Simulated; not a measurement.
# Run report: C$_{3}$H$_{8}$BFSi, molecular dynamics (part 1 of 4)

C$_{3}$H$_{8}$BFSi, SMILES C=CBC(F)[SiH3], computed with RKS PBE-D4/STO-3G.

It belongs to a series of runs on one base structure; here: dynamics from the start.

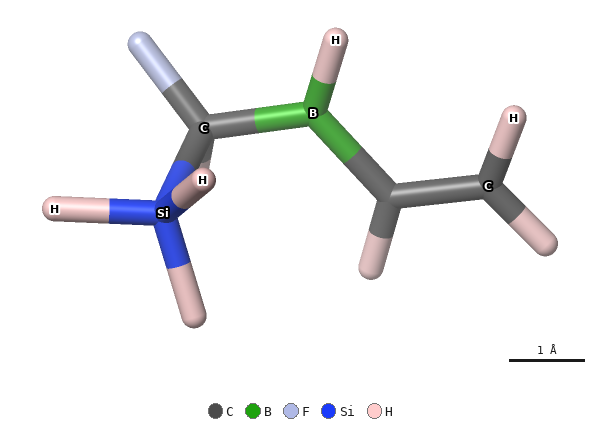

The structure as given in the input (stick view, seen at a tilt).

The input
```yaml
crystal:
  periodic: [false, false, false]
  atoms:
    - { symbol: C, position_ang: [0.781527, -2.418478, 0.601068] }
    - { symbol: C, position_ang: [-0.040014, -1.348097, 0.432978] }
    - { symbol: B, position_ang: [0.074017, -0.408289, -0.787005] }
    - { symbol: C, position_ang: [-0.896749, 0.798723, -0.949466] }
    - { symbol: F, position_ang: [-1.001213, 1.44489, -2.203482] }
    - { symbol: Si, position_ang: [-0.003213, 1.959605, 0.375757] }
    - { symbol: H, position_ang: [1.597441, -2.634582, -0.11231] }
    - { symbol: H, position_ang: [0.679354, -3.131306, 1.440903] }
    - { symbol: H, position_ang: [-0.836225, -1.202289, 1.189674] }
    - { symbol: H, position_ang: [0.961563, -0.552085, -1.551617] }
    - { symbol: H, position_ang: [-1.918113, 0.644752, -0.505277] }
    - { symbol: H, position_ang: [1.448901, 1.890954, 0.306995] }
    - { symbol: H, position_ang: [-0.415495, 3.324475, 0.075701] }
    - { symbol: H, position_ang: [-0.444883, 1.602427, 1.714881] }
basis:
  gaussian: { orbitals: STO-3G }
hamiltonian:
  xc: pbe
  dispersion: d4
md:
  timestep: 0.5
  n_steps: 250
  ensemble: nvt_nose_hoover
  temperature: 400.0
  initial_velocities: maxwell_boltzmann
  seed: 994720
scf:
  lower_state_search: "off"
```

Run as:
```bash
dft run input.yaml --threads 1 --pin off --max-ram 2048MiB --backend cpu --events-out ev --progress --plain --runs-dir out
```

The program's output
```
Engine: dft, aarch64-unknown-linux-gnu
Functional definition: PBE
  parameter kappa = 0.804
  parameter beta = 0.06672455060314922
  exchange = pbe_x(kappa = kappa, mu = beta*pi^2/3)
  correlation = pbe_c(beta = beta)
these checks for a lower state are left out or cut short: stability, starts, cluster_reference, orbital_swaps, neighbouring_geometries, increment
610 factors; integrals over basis functions are off by at most 2.6e-5 eV
mean field evaluation 1: about -14319.4665 eV, gradient 1.9e1 eV
mean field evaluation 2: about -14319.2752 eV, gradient 2.0e1 eV
mean field evaluation 4: about -14320.7285 eV, gradient 2.6e0 eV
mean field evaluation 8: about -14320.5804 eV, gradient 5.6e-2 eV
mean field evaluation 16: about -14320.5804 eV, gradient 3.1e-6 eV
mean field -14320.58040339 eV, -526.2716229865 hartree, gradient 3.5e-6 eV, S^2 0.000000; 0 other end points of the search recorded, 0 dependent functions left out
the calculation of the forces begins
reference -14320.58042897 eV, -526.2716239266 hartree; 27, 27 occupied and 15, 15 virtual orbitals, 610 factors
md step     0: t =     0.00 fs  T =   400.0 K  F+E_penalty+E_count = -14320.88284828 eV  E_kin = 0.620448 eV  conserved = -14320.26240029 eV  (15 SCF iters)
these checks for a lower state are left out or cut short: stability, starts, cluster_reference, orbital_swaps, neighbouring_geometries, increment
610 factors; integrals over basis functions are off by at most 2.8e-5 eV
mean field -14320.56748770 eV, -526.2711483438 hartree, gradient 2.1e-6 eV, S^2 0.000000; 0 other end points of the search recorded, 0 dependent functions left out
the calculation of the forces begins
reference -14320.56751327 eV, -526.2711492833 hartree; 27, 27 occupied and 15, 15 virtual orbitals, 610 factors
md step     1: t =     0.50 fs  T =   391.8 K  F+E_penalty+E_count = -14320.86982446 eV  E_kin = 0.607705 eV  conserved = -14320.26211935 eV  (19 SCF iters, 3 dispersion substeps)
[... from here on the SCF iterations and repeated set-up lines of each step are left out, up to the last step ...]
md step     2: t =     1.00 fs  T =   369.2 K  F+E_penalty+E_count = -14320.83431341 eV  E_kin = 0.572731 eV  conserved = -14320.26158337 eV  (19 SCF iters, 3 dispersion substeps)
md step     3: t =     1.50 fs  T =   337.5 K  F+E_penalty+E_count = -14320.78441335 eV  E_kin = 0.523467 eV  conserved = -14320.26095059 eV  (19 SCF iters, 3 dispersion substeps)
md step     4: t =     2.00 fs  T =   302.7 K  F+E_penalty+E_count = -14320.72989262 eV  E_kin = 0.469530 eV  conserved = -14320.26037265 eV  (19 SCF iters, 3 dispersion substeps)
md step     5: t =     2.50 fs  T =   270.7 K  F+E_penalty+E_count = -14320.67979208 eV  E_kin = 0.419852 eV  conserved = -14320.25996204 eV  (19 SCF iters, 3 dispersion substeps)
md step     6: t =     3.00 fs  T =   245.5 K  F+E_penalty+E_count = -14320.64059882 eV  E_kin = 0.380858 eV  conserved = -14320.25977928 eV  (19 SCF iters, 3 dispersion substeps)
md step     7: t =     3.50 fs  T =   229.2 K  F+E_penalty+E_count = -14320.61524747 eV  E_kin = 0.355479 eV  conserved = -14320.25982919 eV  (19 SCF iters, 3 dispersion substeps)
md step     8: t =     4.00 fs  T =   221.2 K  F+E_penalty+E_count = -14320.60302337 eV  E_kin = 0.343048 eV  conserved = -14320.26006440 eV  (19 SCF iters, 3 dispersion substeps)
md step     9: t =     4.50 fs  T =   219.2 K  F+E_penalty+E_count = -14320.60028672 eV  E_kin = 0.340007 eV  conserved = -14320.26040355 eV  (19 SCF iters, 3 dispersion substeps)
md step    10: t =     5.00 fs  T =   220.0 K  F+E_penalty+E_count = -14320.60177899 eV  E_kin = 0.341199 eV  conserved = -14320.26074776 eV  (19 SCF iters, 3 dispersion substeps)
md step    11: t =     5.50 fs  T =   220.1 K  F+E_penalty+E_count = -14320.60219693 eV  E_kin = 0.341409 eV  conserved = -14320.26100619 eV  (19 SCF iters, 3 dispersion substeps)
md step    12: t =     6.00 fs  T =   217.1 K  F+E_penalty+E_count = -14320.59763109 eV  E_kin = 0.336785 eV  conserved = -14320.26112225 eV  (19 SCF iters, 3 dispersion substeps)
md step    13: t =     6.50 fs  T =   210.0 K  F+E_penalty+E_count = -14320.58646232 eV  E_kin = 0.325715 eV  conserved = -14320.26108822 eV  (20 SCF iters, 3 dispersion substeps)
md step    14: t =     7.00 fs  T =   199.2 K  F+E_penalty+E_count = -14320.56947275 eV  E_kin = 0.308941 eV  conserved = -14320.26094197 eV  (20 SCF iters, 3 dispersion substeps)
md step    15: t =     7.50 fs  T =   186.3 K  F+E_penalty+E_count = -14320.54926375 eV  E_kin = 0.289013 eV  conserved = -14320.26073371 eV  (20 SCF iters, 3 dispersion substeps)
md step    16: t =     8.00 fs  T =   173.8 K  F+E_penalty+E_count = -14320.52945273 eV  E_kin = 0.269516 eV  conserved = -14320.26049574 eV  (14 SCF iters, 3 dispersion substeps)
md step    17: t =     8.50 fs  T =   164.1 K  F+E_penalty+E_count = -14320.51409417 eV  E_kin = 0.254485 eV  conserved = -14320.26024676 eV  (14 SCF iters, 3 dispersion substeps)
md step    18: t =     9.00 fs  T =   159.9 K  F+E_penalty+E_count = -14320.50727651 eV  E_kin = 0.247966 eV  conserved = -14320.26002977 eV  (14 SCF iters, 3 dispersion substeps)
md step    19: t =     9.50 fs  T =   163.3 K  F+E_penalty+E_count = -14320.51240379 eV  E_kin = 0.253286 eV  conserved = -14320.25992752 eV  (14 SCF iters, 3 dispersion substeps)
md step    20: t =    10.00 fs  T =   175.3 K  F+E_penalty+E_count = -14320.53095896 eV  E_kin = 0.271848 eV  conserved = -14320.26002247 eV  (14 SCF iters, 3 dispersion substeps)
md step    21: t =    10.50 fs  T =   194.7 K  F+E_penalty+E_count = -14320.56134020 eV  E_kin = 0.302047 eV  conserved = -14320.26032465 eV  (14 SCF iters, 3 dispersion substeps)
md step    22: t =    11.00 fs  T =   218.7 K  F+E_penalty+E_count = -14320.59875679 eV  E_kin = 0.339184 eV  conserved = -14320.26074636 eV  (20 SCF iters, 3 dispersion substeps)
md step    23: t =    11.50 fs  T =   242.9 K  F+E_penalty+E_count = -14320.63655658 eV  E_kin = 0.376751 eV  conserved = -14320.26114555 eV  (20 SCF iters, 3 dispersion substeps)
md step    24: t =    12.00 fs  T =   263.3 K  F+E_penalty+E_count = -14320.66835155 eV  E_kin = 0.408477 eV  conserved = -14320.26140431 eV  (20 SCF iters, 3 dispersion substeps)
md step    25: t =    12.50 fs  T =   277.3 K  F+E_penalty+E_count = -14320.68982055 eV  E_kin = 0.430082 eV  conserved = -14320.26147927 eV  (20 SCF iters, 3 dispersion substeps)
md step    26: t =    13.00 fs  T =   283.7 K  F+E_penalty+E_count = -14320.69943748 eV  E_kin = 0.440005 eV  conserved = -14320.26139923 eV  (20 SCF iters, 3 dispersion substeps)
md step    27: t =    13.50 fs  T =   283.1 K  F+E_penalty+E_count = -14320.69811100 eV  E_kin = 0.439081 eV  conserved = -14320.26123068 eV  (19 SCF iters, 3 dispersion substeps)
md step    28: t =    14.00 fs  T =   277.0 K  F+E_penalty+E_count = -14320.68823116 eV  E_kin = 0.429634 eV  conserved = -14320.26103622 eV  (19 SCF iters, 3 dispersion substeps)
md step    29: t =    14.50 fs  T =   267.3 K  F+E_penalty+E_count = -14320.67272724 eV  E_kin = 0.414553 eV  conserved = -14320.26085156 eV  (19 SCF iters, 3 dispersion substeps)
md step    30: t =    15.00 fs  T =   255.8 K  F+E_penalty+E_count = -14320.65452140 eV  E_kin = 0.396757 eV  conserved = -14320.26067793 eV  (19 SCF iters, 3 dispersion substeps)
md step    31: t =    15.50 fs  T =   244.4 K  F+E_penalty+E_count = -14320.63645419 eV  E_kin = 0.379097 eV  conserved = -14320.26050275 eV  (20 SCF iters, 3 dispersion substeps)
md step    32: t =    16.00 fs  T =   235.0 K  F+E_penalty+E_count = -14320.62141784 eV  E_kin = 0.364468 eV  conserved = -14320.26032540 eV  (20 SCF iters, 3 dispersion substeps)
md step    33: t =    16.50 fs  T =   229.3 K  F+E_penalty+E_count = -14320.61228962 eV  E_kin = 0.355715 eV  conserved = -14320.26018143 eV  (20 SCF iters, 3 dispersion substeps)
md step    34: t =    17.00 fs  T =   228.9 K  F+E_penalty+E_count = -14320.61133434 eV  E_kin = 0.355036 eV  conserved = -14320.26013989 eV  (20 SCF iters, 3 dispersion substeps)
md step    35: t =    17.50 fs  T =   234.0 K  F+E_penalty+E_count = -14320.61914187 eV  E_kin = 0.362963 eV  conserved = -14320.26026654 eV  (21 SCF iters, 3 dispersion substeps)
md step    36: t =    18.00 fs  T =   243.3 K  F+E_penalty+E_count = -14320.63365717 eV  E_kin = 0.377432 eV  conserved = -14320.26057443 eV  (21 SCF iters, 3 dispersion substeps)
md step    37: t =    18.50 fs  T =   253.8 K  F+E_penalty+E_count = -14320.65004260 eV  E_kin = 0.393677 eV  conserved = -14320.26099465 eV  (21 SCF iters, 3 dispersion substeps)
md step    38: t =    19.00 fs  T =   261.3 K  F+E_penalty+E_count = -14320.66176227 eV  E_kin = 0.405288 eV  conserved = -14320.26140008 eV  (21 SCF iters, 3 dispersion substeps)
md step    39: t =    19.50 fs  T =   261.8 K  F+E_penalty+E_count = -14320.66257696 eV  E_kin = 0.406161 eV  conserved = -14320.26165206 eV  (21 SCF iters, 3 dispersion substeps)
md step    40: t =    20.00 fs  T =   253.1 K  F+E_penalty+E_count = -14320.64870398 eV  E_kin = 0.392602 eV  conserved = -14320.26164999 eV  (21 SCF iters, 3 dispersion substeps)
md step    41: t =    20.50 fs  T =   235.2 K  F+E_penalty+E_count = -14320.62037935 eV  E_kin = 0.364868 eV  conserved = -14320.26136192 eV  (21 SCF iters, 3 dispersion substeps)
md step    42: t =    21.00 fs  T =   211.2 K  F+E_penalty+E_count = -14320.58232100 eV  E_kin = 0.327615 eV  conserved = -14320.26084114 eV  (21 SCF iters, 3 dispersion substeps)
md step    43: t =    21.50 fs  T =   186.3 K  F+E_penalty+E_count = -14320.54283407 eV  E_kin = 0.289002 eV  conserved = -14320.26022795 eV  (21 SCF iters, 3 dispersion substeps)
md step    44: t =    22.00 fs  T =   166.6 K  F+E_penalty+E_count = -14320.51157692 eV  E_kin = 0.258492 eV  conserved = -14320.25971958 eV  (13 SCF iters, 3 dispersion substeps)
md step    45: t =    22.50 fs  T =   157.2 K  F+E_penalty+E_count = -14320.49650058 eV  E_kin = 0.243863 eV  conserved = -14320.25949866 eV  (13 SCF iters, 3 dispersion substeps)
md step    46: t =    23.00 fs  T =   160.2 K  F+E_penalty+E_count = -14320.50105851 eV  E_kin = 0.248502 eV  conserved = -14320.25964814 eV  (13 SCF iters, 3 dispersion substeps)
md step    47: t =    23.50 fs  T =   174.2 K  F+E_penalty+E_count = -14320.52294670 eV  E_kin = 0.270181 eV  conserved = -14320.26010764 eV  (14 SCF iters, 3 dispersion substeps)
md step    48: t =    24.00 fs  T =   194.7 K  F+E_penalty+E_count = -14320.55501316 eV  E_kin = 0.301936 eV  conserved = -14320.26070398 eV  (21 SCF iters, 3 dispersion substeps)
md step    49: t =    24.50 fs  T =   215.7 K  F+E_penalty+E_count = -14320.58789240 eV  E_kin = 0.334612 eV  conserved = -14320.26123246 eV  (21 SCF iters, 3 dispersion substeps)
md step    50: t =    25.00 fs  T =   232.1 K  F+E_penalty+E_count = -14320.61316241 eV  E_kin = 0.359942 eV  conserved = -14320.26153521 eV  (20 SCF iters, 3 dispersion substeps)
md step    51: t =    25.50 fs  T =   240.5 K  F+E_penalty+E_count = -14320.62582524 eV  E_kin = 0.372986 eV  conserved = -14320.26154576 eV  (20 SCF iters, 3 dispersion substeps)
md step    52: t =    26.00 fs  T =   240.6 K  F+E_penalty+E_count = -14320.62541212 eV  E_kin = 0.373232 eV  conserved = -14320.26129315 eV  (20 SCF iters, 3 dispersion substeps)
md step    53: t =    26.50 fs  T =   234.8 K  F+E_penalty+E_count = -14320.61557641 eV  E_kin = 0.364211 eV  conserved = -14320.26088728 eV  (20 SCF iters, 3 dispersion substeps)
md step    54: t =    27.00 fs  T =   226.9 K  F+E_penalty+E_count = -14320.60243097 eV  E_kin = 0.351884 eV  conserved = -14320.26047459 eV  (20 SCF iters, 3 dispersion substeps)
md step    55: t =    27.50 fs  T =   220.8 K  F+E_penalty+E_count = -14320.59228598 eV  E_kin = 0.342431 eV  conserved = -14320.26018333 eV  (19 SCF iters, 3 dispersion substeps)
md step    56: t =    28.00 fs  T =   219.4 K  F+E_penalty+E_count = -14320.58966892 eV  E_kin = 0.340328 eV  conserved = -14320.26007187 eV  (19 SCF iters, 3 dispersion substeps)
md step    57: t =    28.50 fs  T =   224.0 K  F+E_penalty+E_count = -14320.59637733 eV  E_kin = 0.347401 eV  conserved = -14320.26012098 eV  (19 SCF iters, 3 dispersion substeps)
md step    58: t =    29.00 fs  T =   234.0 K  F+E_penalty+E_count = -14320.61169760 eV  E_kin = 0.363008 eV  conserved = -14320.26027031 eV  (19 SCF iters, 3 dispersion substeps)
md step    59: t =    29.50 fs  T =   248.1 K  F+E_penalty+E_count = -14320.63328096 eV  E_kin = 0.384864 eV  conserved = -14320.26046467 eV  (19 SCF iters, 3 dispersion substeps)
md step    60: t =    30.00 fs  T =   264.2 K  F+E_penalty+E_count = -14320.65799117 eV  E_kin = 0.409865 eV  conserved = -14320.26067778 eV  (19 SCF iters, 3 dispersion substeps)
md step    61: t =    30.50 fs  T =   280.2 K  F+E_penalty+E_count = -14320.68235728 eV  E_kin = 0.434549 eV  conserved = -14320.26090429 eV  (19 SCF iters, 3 dispersion substeps)
md step    62: t =    31.00 fs  T =   293.5 K  F+E_penalty+E_count = -14320.70271566 eV  E_kin = 0.455252 eV  conserved = -14320.26113991 eV  (19 SCF iters, 3 dispersion substeps)
md step    63: t =    31.50 fs  T =   301.9 K  F+E_penalty+E_count = -14320.71533805 eV  E_kin = 0.468260 eV  conserved = -14320.26136356 eV  (19 SCF iters, 3 dispersion substeps)
md step    64: t =    32.00 fs  T =   303.1 K  F+E_penalty+E_count = -14320.71679845 eV  E_kin = 0.470178 eV  conserved = -14320.26153187 eV  (19 SCF iters, 3 dispersion substeps)
md step    65: t =    32.50 fs  T =   295.7 K  F+E_penalty+E_count = -14320.70465572 eV  E_kin = 0.458605 eV  conserved = -14320.26158756 eV  (19 SCF iters, 3 dispersion substeps)
md step    66: t =    33.00 fs  T =   279.2 K  F+E_penalty+E_count = -14320.67833423 eV  E_kin = 0.433003 eV  conserved = -14320.26147622 eV  (19 SCF iters, 3 dispersion substeps)
md step    67: t =    33.50 fs  T =   254.9 K  F+E_penalty+E_count = -14320.63991543 eV  E_kin = 0.395455 eV  conserved = -14320.26117602 eV  (19 SCF iters, 3 dispersion substeps)
md step    68: t =    34.00 fs  T =   226.2 K  F+E_penalty+E_count = -14320.59439633 eV  E_kin = 0.350906 eV  conserved = -14320.26072825 eV  (19 SCF iters, 3 dispersion substeps)
md step    69: t =    34.50 fs  T =   197.6 K  F+E_penalty+E_count = -14320.54897697 eV  E_kin = 0.306435 eV  conserved = -14320.26024739 eV  (19 SCF iters, 3 dispersion substeps)
md step    70: t =    35.00 fs  T =   173.7 K  F+E_penalty+E_count = -14320.51126471 eV  E_kin = 0.269500 eV  conserved = -14320.25988776 eV  (19 SCF iters, 3 dispersion substeps)
md step    71: t =    35.50 fs  T =   158.4 K  F+E_penalty+E_count = -14320.48691039 eV  E_kin = 0.245640 eV  conserved = -14320.25977508 eV  (13 SCF iters, 3 dispersion substeps)
md step    72: t =    36.00 fs  T =   152.6 K  F+E_penalty+E_count = -14320.47770492 eV  E_kin = 0.236633 eV  conserved = -14320.25994121 eV  (13 SCF iters, 3 dispersion substeps)
md step    73: t =    36.50 fs  T =   154.7 K  F+E_penalty+E_count = -14320.48108312 eV  E_kin = 0.240011 eV  conserved = -14320.26031036 eV  (13 SCF iters, 3 dispersion substeps)
md step    74: t =    37.00 fs  T =   161.3 K  F+E_penalty+E_count = -14320.49124526 eV  E_kin = 0.250128 eV  conserved = -14320.26074245 eV  (13 SCF iters, 3 dispersion substeps)
md step    75: t =    37.50 fs  T =   167.8 K  F+E_penalty+E_count = -14320.50129184 eV  E_kin = 0.260235 eV  conserved = -14320.26109323 eV  (20 SCF iters, 3 dispersion substeps)
md step    76: t =    38.00 fs  T =   170.6 K  F+E_penalty+E_count = -14320.50546763 eV  E_kin = 0.264673 eV  conserved = -14320.26126115 eV  (20 SCF iters, 3 dispersion substeps)
md step    77: t =    38.50 fs  T =   167.9 K  F+E_penalty+E_count = -14320.50079973 eV  E_kin = 0.260499 eV  conserved = -14320.26120731 eV  (20 SCF iters, 3 dispersion substeps)
md step    78: t =    39.00 fs  T =   160.0 K  F+E_penalty+E_count = -14320.48776545 eV  E_kin = 0.248145 eV  conserved = -14320.26096031 eV  (20 SCF iters, 3 dispersion substeps)
md step    79: t =    39.50 fs  T =   149.0 K  F+E_penalty+E_count = -14320.46990249 eV  E_kin = 0.231056 eV  conserved = -14320.26060224 eV  (14 SCF iters, 3 dispersion substeps)
md step    80: t =    40.00 fs  T =   138.3 K  F+E_penalty+E_count = -14320.45256736 eV  E_kin = 0.214479 eV  conserved = -14320.26023877 eV  (14 SCF iters, 3 dispersion substeps)
```

Cost: the PBE-D4/STO-3G dynamics run behind this (14 atoms in its input) took 9.3 min of wall time on one thread of Arm Neoverse V1. The host was shared with other jobs. The program was a development build.
